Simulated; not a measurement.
## Single-point calculation, with input and output: PaS (part 1 of 2)

System: PaS (F-43m, 2 atoms in the cell).
Method: DFT PBE+U, scalar-relativistic, plane waves, PAW, Ueff = 3 eV on Pa f, spin-polarised.

The structure was built on a prototype by a generator; it need not be a known phase. It belongs to a series of runs on one base structure; here: volume 31.473 Å³/atom. Figures and captions count atoms from 1; the log counts them from 0 in places.

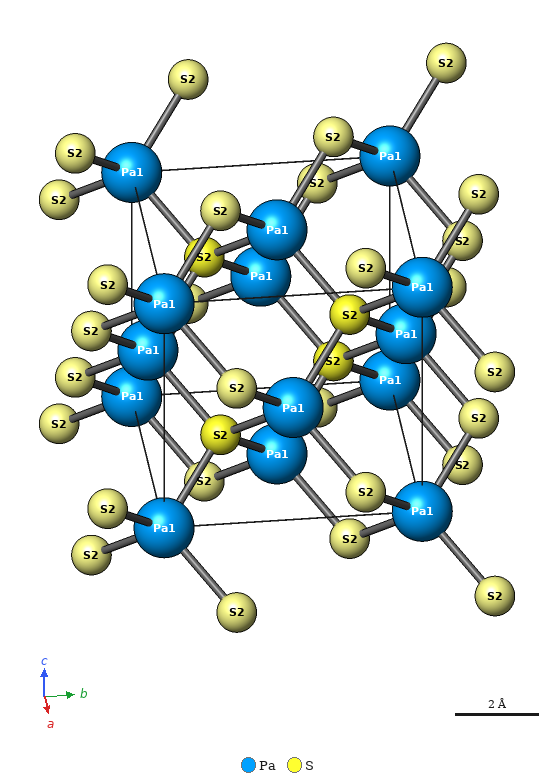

Fig. 1: The input geometry (ball-and-stick view of the cell 4 times as large as that of the calculation, set on its symmetry axes, seen at an oblique angle; neighbours outside the cell are drawn fainter; atoms are numbered from 1 in the order of the input).

## Input file
```yaml
crystal:
  lattice:
    - [0.0, 3.1572852584, 3.1572852584]
    - [3.1572852584, 0.0, 3.1572852584]
    - [3.1572852584, 3.1572852584, 0.0]
  atoms:
    - { symbol: Pa, position: [0.0, 0.0, 0.0], spin: 0.05 }
    - { symbol: S, position: [0.25, 0.25, 0.25] }
basis:
  ecutwfc: 420
  ecutrho_ratio: 4
kpoints:
  mp_grid: { grid: [8, 8, 8] }
hamiltonian:
  xc: pbe
  hubbard:
    sites:
      - { species: Pa, l: f, u_eff: 3.0, starting_ns: start.occupation_matrices }
    ns_hold: { iters: 6 }
scf:
  occupations: { method: gaussian, width: 0.05 }
  lower_state_search: "off"
output:
  forces: true
  stress: true
  eigenvalues: true
  populations: true
  hubbard: { sites: [{ species: Pa, l: f }] }
magnetization:
  spin_polarized: true
```

Run as:
```bash
dft run input.yaml --threads 2 --pin off --max-ram 3072MiB --backend cpu --events-out ev --progress --plain --runs-dir out
```

## The program's output
```
Warning: crystal.symmetry: narrowed to the stabiliser of the occupation matrices — unitary ops 24 → 6; lowered by the specified shell (site 0, l: f); largest admitted image defect 6.7e-16, smallest excluded 3.4e-1 — at a splitting's scale: the group the occupation matrices' own texture admits
Pa: projections on atomic orbitals take those of the free atom [Xe 4f14 5d10] 5f2 6s2 6p6 6d1 7s2, of charge +0.00 (hamiltonian.pseudopotentials.projection_atoms); the dataset's partial waves leave at most 6.5e-5 of an orbital's norm unspanned inside its sphere
S: projections on atomic orbitals take those of the free atom [Ne] 3s2 3p4, of charge +0.00 (hamiltonian.pseudopotentials.projection_atoms); the dataset's partial waves leave at most 1.6e-7 of an orbital's norm unspanned inside its sphere
hamiltonian.hubbard.sites[].starting_ns: atoms 0 take their starting occupation matrices from start.occupation_matrices, whose run converged (SHA-256 )
band count auto-derived: 19, from the close of a first SCF at 14 (N_el = 19.0; filled up to band 10; 14 by the electrons, moments and atoms)
Engine: dft, aarch64-unknown-linux-gnu
Pseudopotentials: kind: paw
Pseudopotential: Pa, paw, valence charge 13, recommended cutoff 420 eV (normal), Pa.paw
Pseudopotential: S, paw, valence charge 6, recommended cutoff 420 eV (normal), S.paw
Functional definition: PBE
  parameter kappa = 0.804
  parameter beta = 0.06672455060314922
  exchange = pbe_x(kappa = kappa, mu = beta*pi^2/3)
  correlation = pbe_c(beta = beta)
Crystal: 2 atoms, lattice volume = 62.946 Å³
Basis set: ecut = 420 eV, 1243 PW (Γ), exchange–correlation on 60×60×60 points (8 copies of the dense FFT grid, shifted against one another)
Bands: 14, of which v1, the nominal top of the filled ones, is band 10 counted from 1 (9 counted from 0)
Symmetry: 6 space group operations
k-points: 65 of 512 (time reversal used)
Non-local potential: Pa, projectors of the file, l = 0: 3, l = 1: 2, l = 2: 2, l = 3: 3
Non-local potential: S, projectors of the file, l = 0: 2, l = 1: 2, l = 2: 2
PAW form: soft (Blöchl's): semilocal exchange-correlation on the pseudo side does not see the compensation charge
PAW one-centre angular grid: Pa, 590 points (default); XC on 64 Gauss nodes
PAW one-centre angular grid: S, 110 points (default); XC on 64 Gauss nodes
Initial density: superposition of atomic densities (chi_scale 0.1, normalization cell, long waves kept (reshape's long-wave potential 0.00 eV rms))
Starting moments: Σ|m| = 0.05 μB on 1 of 2 sites
Initial wavefunctions: pseudopotential atomic-orbital guess
Functional: x = pbe(κ = 0.804, μ = 0.2195149727645171), c = pbe(β = 0.06672455060314922)
SCF iter   1: F=—  HF=-14549.980110 eV  |F-HF|=—  |Δ(HF+E_count)|=         —  Δρ=3.37e-2 (↑3.24e-2 ↓3.37e-2)  dr2=1.79e0  dr2_m=2.50e-1  M=0.013 μB ∫|m|=0.764 μB  β_m=0.30  ethr=3.10e-3  ⟨swp⟩=4.8  Hψ=9035  notcnv=0
preconditioner: auto → Kerker (q_TF=auto, 2.235 Å⁻¹)  [metal: Δε(μ)=0.008 eV  Ē_g=6.167 eV  σ=0.050 eV  W_gap=0.09  n_scr=14 (ndim 8)  ℏωp=15.5 eV  f_vac=0.000  D(μ)=1.65/eV (n_scr^D=14)]
spin=Collinear: Kerker preconditioning applied to the charge; magnetization (m = ρ↑ − ρ↓) channel mixes plain (no charge-response kernel on spin).
SCF iter   2: F=—  HF=-14549.923862 eV  |F-HF|=—  |Δ(HF+E_count)|=   5.62e-2  Δρ=2.26e-2 (↑2.18e-2 ↓2.26e-2)  dr2=7.29e-1  dr2_m=1.26e-1  M=0.007 μB ∫|m|=0.800 μB  β_m=0.30  ethr=3.10e-3  ⟨swp⟩=2.5  Hψ=3832  notcnv=0  defer=46
SCF iter   3: F=—  HF=-14549.875949 eV  |F-HF|=—  |Δ(HF+E_count)|=   4.79e-2  Δρ=1.03e-2 (↑1.03e-2 ↓1.02e-2)  dr2=1.19e-1  dr2_m=3.71e-2  M=0.016 μB ∫|m|=0.764 μB  β_m=0.30  ethr=3.10e-3  ⟨swp⟩=4.2  Hψ=4143  notcnv=0  defer=46
SCF iter   4: F=—  HF=-14549.965734 eV  |F-HF|=—  |Δ(HF+E_count)|=   8.98e-2  Δρ=1.39e-2 (↑1.28e-2 ↓1.39e-2)  dr2=3.58e-1  dr2_m=4.59e-2  M=0.007 μB ∫|m|=0.858 μB  β_m=0.30  ethr=6.26e-4  ⟨swp⟩=3.0  Hψ=5026  notcnv=0  defer=46
SCF iter   5: F=—  HF=-14549.921763 eV  |F-HF|=—  |Δ(HF+E_count)|=   4.40e-2  Δρ=5.42e-3 (↑5.19e-3 ↓5.42e-3)  dr2=1.14e-2  dr2_m=1.45e-2  M=0.014 μB ∫|m|=0.842 μB  β_m=1.00  ethr=6.26e-4  ⟨swp⟩=3.2  Hψ=3858  notcnv=0  defer=46
SCF iter   6: F=—  HF=-14549.939810 eV  |F-HF|=—  |Δ(HF+E_count)|=   1.80e-2  Δρ=1.48e-3 (↑1.26e-3 ↓1.48e-3)  dr2=3.65e-3  dr2_m=4.59e-4  M=0.012 μB ∫|m|=0.899 μB  β_m=0.30  ethr=6.02e-5  ⟨swp⟩=2.2  Hψ=4528  notcnv=0  defer=48
SCF iter   7: F=—  HF=-14549.943092 eV  |F-HF|=—  |Δ(HF+E_count)|=   3.28e-3  Δρ=8.67e-4 (↑8.18e-4 ↓8.67e-4)  dr2=6.09e-4  dr2_m=2.41e-4  M=0.013 μB ∫|m|=0.902 μB  β_m=1.00  ethr=1.92e-5  ⟨swp⟩=3.0  Hψ=3431  notcnv=0  defer=48
Mixer restart at iter 7: flushing history
SCF iter   8: F=—  HF=-14549.945050 eV  |F-HF|=—  |Δ(HF+E_count)|=         —  Δρ=2.34e-4 (↑2.17e-4 ↓2.34e-4)  dr2=4.61e-5  dr2_m=1.38e-5  M=0.013 μB ∫|m|=0.914 μB  β_m=1.00  ethr=3.21e-6  ⟨swp⟩=2.1  Hψ=2853  notcnv=0  defer=48
SCF iter   9: F=—  HF=-14549.945896 eV  |F-HF|=—  |Δ(HF+E_count)|=   8.46e-4  Δρ=1.55e-4 (↑1.39e-4 ↓1.55e-4)  dr2=3.95e-5  dr2_m=2.30e-6  M=0.014 μB ∫|m|=0.919 μB  β_m=0.30  ethr=2.43e-7  ⟨swp⟩=2.0  Hψ=3022  notcnv=0  defer=48
SCF iter  10: F=—  HF=-14549.946305 eV  |F-HF|=—  |Δ(HF+E_count)|=   4.09e-4  Δρ=7.76e-5 (↑6.91e-5 ↓7.76e-5)  dr2=8.88e-6  dr2_m=1.18e-6  M=0.014 μB ∫|m|=0.919 μB  β_m=1.00  ethr=2.08e-7  ⟨swp⟩=2.7  Hψ=2834  notcnv=0  defer=48
SCF iter  11: F=—  HF=-14549.946513 eV  |F-HF|=—  |Δ(HF+E_count)|=   2.08e-4  Δρ=7.57e-5 (↑6.94e-5 ↓7.57e-5)  dr2=1.16e-5  dr2_m=1.92e-7  M=0.014 μB ∫|m|=0.920 μB  β_m=1.00  ethr=4.67e-8  ⟨swp⟩=2.0  Hψ=3017  notcnv=0  defer=48
SCF iter  12: F=—  HF=-14549.946611 eV  |F-HF|=—  |Δ(HF+E_count)|=   9.84e-5  Δρ=8.99e-5 (↑7.44e-5 ↓8.99e-5)  dr2=2.05e-5  dr2_m=6.68e-7  M=0.014 μB ∫|m|=0.921 μB  β_m=0.30  ethr=4.67e-8  ⟨swp⟩=2.0  Hψ=3018  notcnv=0  defer=48
SCF iter  13: F=—  HF=-14549.946656 eV  |F-HF|=—  |Δ(HF+E_count)|=   4.51e-5  Δρ=6.19e-5 (↑5.08e-5 ↓6.19e-5)  dr2=9.76e-6  dr2_m=3.84e-7  M=0.014 μB ∫|m|=0.921 μB  β_m=0.30  ethr=4.67e-8  ⟨swp⟩=2.7  Hψ=3019  notcnv=0  defer=48
SCF iter  14: F=—  HF=-14549.946678 eV  |F-HF|=—  |Δ(HF+E_count)|=   2.18e-5  Δρ=1.39e-5 (↑1.37e-5 ↓1.39e-5)  dr2=1.59e-7  dr2_m=8.35e-8  M=0.014 μB ∫|m|=0.921 μB  β_m=0.30  ethr=4.67e-8  ⟨swp⟩=2.0  Hψ=2818  notcnv=0  defer=48
SCF iter  15: F=—  HF=-14549.946690 eV  |F-HF|=—  |Δ(HF+E_count)|=   1.17e-5  Δρ=2.58e-5 (↑2.14e-5 ↓2.58e-5)  dr2=1.09e-6  dr2_m=1.41e-7  M=0.014 μB ∫|m|=0.922 μB  β_m=0.30  ethr=5.26e-10  ⟨swp⟩=8.1  Hψ=9692  notcnv=0
Mixer restart at iter 15: flushing history
spin-set hold released at iteration 15 (site moments contracting): the magnetisation degrees of freedom join the quasi-Newton model from the next iteration; the mixer history was flushed
SCF iter  16: F=—  HF=-14549.946695 eV  |F-HF|=—  |Δ(HF+E_count)|=   5.77e-6  Δρ=2.18e-5 (↑1.80e-5 ↓2.18e-5)  dr2=8.10e-7  dr2_m=1.01e-7  M=0.014 μB ∫|m|=0.922 μB  β_m=0.65  ethr=8.39e-10  ⟨swp⟩=2.0  Hψ=3004  notcnv=0
SCF iter  17: F=—  HF=-14549.946701 eV  |F-HF|=—  |Δ(HF+E_count)|=   6.06e-6  Δρ=7.40e-6 (↑5.96e-6 ↓7.40e-6)  dr2=5.93e-8  dr2_m=5.80e-9  M=0.014 μB ∫|m|=0.922 μB  β_m=0.82  ethr=5.26e-10  ⟨swp⟩=4.2  Hψ=8951  notcnv=0
SCF iter  18: F=-14549.946702 eV  HF=-14549.946702 eV  |F-HF|=3.59e-8  |Δ(HF+E_count)|=   2.04e-7  Δρ=4.55e-6 (↑3.51e-6 ↓4.55e-6)  dr2=2.18e-8  dr2_m=2.50e-9  M=0.014 μB ∫|m|=0.922 μB  ethr=3.12e-10  ⟨swp⟩=4.5  Hψ=6573  notcnv=0
SCF 1, on 14 bands, converged in 18 iterations: F = -14549.946702 eV; the run's SCF on all bands comes behind
  greatest PAW one-centre occupation: 0.983 electrons in one spin orbital (limit 2), on the Pa atom at site 0 (counted from 0), in its partial waves of l = 0
The result of the SCF on 14 bands, without a stress, told ahead of the SCF on all bands, whose result is the run's:
SCF converged after 18 iterations
Magnetization: 0.0140 μB (9.5070 up, 9.4930 down)
Absolute magnetization: 1.1385 μB (∫|ρ↑−ρ↓|, with the PAW one-centre terms)
Spin contamination: 0.7961 ħ² per cell (⟨S²⟩ above its minimum at these occupations)
Per-site moments (μB) at R_I (Å): [(0.012284148035792173, 1.1278943118170128), (-0.0012027927742458853, 1.1278943118170128)]
Free energy (F): -14549.946702 eV
Harris-Foulkes:  -14549.946702 eV  (|F-HF|=3.59e-8)
Internal energy: -14549.944597 eV  (E = F + TS)
E sigma→0 (E₀):  -14549.945649 eV
Entropy (-TS):   -0.002105 eV (-1.052 meV/atom)
Fermi energy:    10.235931 eV
--- Per-component energies (eV) ---
  E_band       = -62.704866
  E_kinetic    = 352.359409
  E_local      = -778.224677  (includes V_loc(G=0)·N_el)
  E_nonlocal   = 231.226277
  E_hartree    = 254.225941
  E_xc         = -327.384504
  E_vxc        = -259.455641  (∫ρ·V_xc dr)
  E_hubbard    = 0.774730  (on-site DFT+U / exact-exchange correction)
  E_vhub       = -1.186069  (the Hubbard potential's part of the band-sum identity)
  E_paw        = -13068.618750  (= ΣΔE_a)
  E_vpaw       = -115.873006  (= ΣTr[D̂ρ^β])
  E_aug_tail   = 0.000007  (compensation charges beyond the density's cutoff)
  E_ewald      = -1214.303031
  E_smearing   = -0.002105  (= −TS)
  E_closure    = 0.000000  (closes the sum)
  Σ components = -14549.946702   (vs F -14549.946702, Δ=0.00e0)
--- Specified on-site occupations, and those of the state reported ---
  electrons in the specified blocks: 1.8262 specified, 1.8237 found
  site 0 (l=f) ↓: largest change of an orbital's occupation 0.0040; electrons 0.9074 specified, 0.9056 found; spectral distance 0.0027
  site 0 (l=f) ↑: largest change of an orbital's occupation 0.0026; electrons 0.9188 specified, 0.9181 found; spectral distance 0.0016
--- Forces (eV/Å), atoms counted from 1 ---
  atom   1  Pa    -0.00044826     0.00044826    -0.00044826
  atom   2  S      0.00045386    -0.00045386     0.00045386
  max |Σ_I F_I| component: 5.61e-6 eV/Å
--- Band table (eV; the first three rows and the last of 130) ---
```

A run of the PBE+U single point behind this (2 atoms in its input) took 23 s (wall time) on 2 threads (processor not recorded). The program was a development build.
